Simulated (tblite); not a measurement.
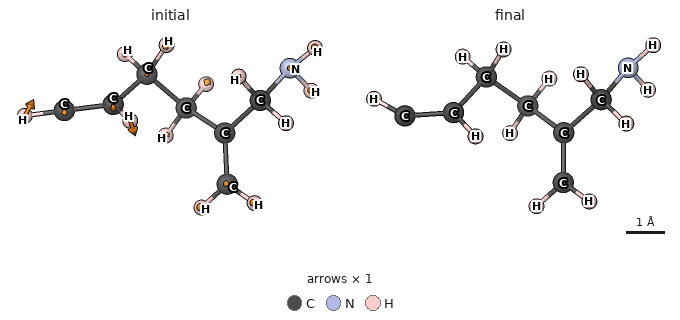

The structure of C$_{7}$H$_{12}$N (multiplicity 2) before (left) and after (right) a relaxation, at one scale. The orange arrows give the displacements, at their true length.

A ball-and-stick model, seen face on.

All numbers below come from GFN2-xTB geometry optimisation, gas phase (tblite). 

> Describe what moved and what it gained.

Over 104 geometry steps the energy falls by 30.7 kJ/mol. The atom that moves furthest after the best rigid fit is an H atom (0.56 Å). By element the largest moves are H 0.56 Å, C 0.22 Å, N 0.11 Å. Near-neighbour distances that change, for instance: C–C 1.355 → 1.324 Å, C–C 1.316 → 1.289 Å, C–C 1.502 → 1.523 Å, C–C 1.549 → 1.533 Å. Among the angles between lasting bonds that change: C–C–H 179.7° → 138.6°, N–C–H 108.7° → 113.3°, C–C–H 117.3° → 112.8°. The run took 0.69 s on 1 thread of Arm Neoverse V1 (shared host).
